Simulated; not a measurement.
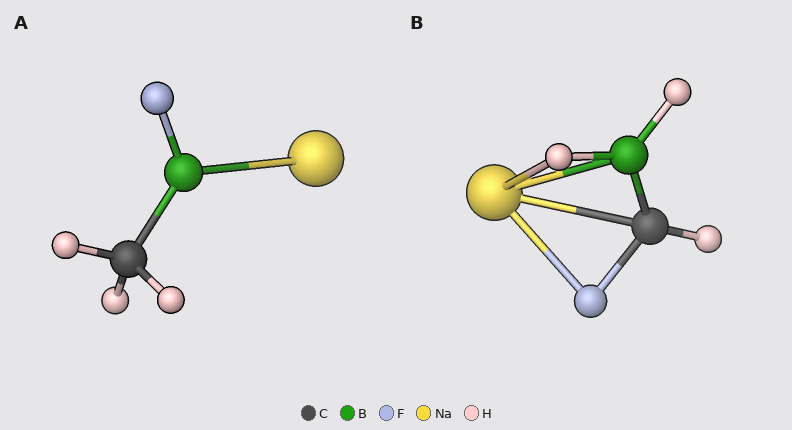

2 stationary structures of one formula. Geometries: PBE0-D4/def2-TZVP. Electronic energies: ωB97M-V/def2-TZVPP, without zero-point energy. No frequency run is at hand to confirm each as a minimum. Each is one conformer, not always the lowest.

Question: Which structure is the most stable?

Answer: A is lowest (C1); B lies 74.4 kJ/mol above it (C1).

Cost: of two timed runs behind this (wB97M-V/def2-TZVPP), the shorter took 7 s of wall time and the longer 7.5 s, on 2 threads of Arm Neoverse V2. Shared hosts; development build.
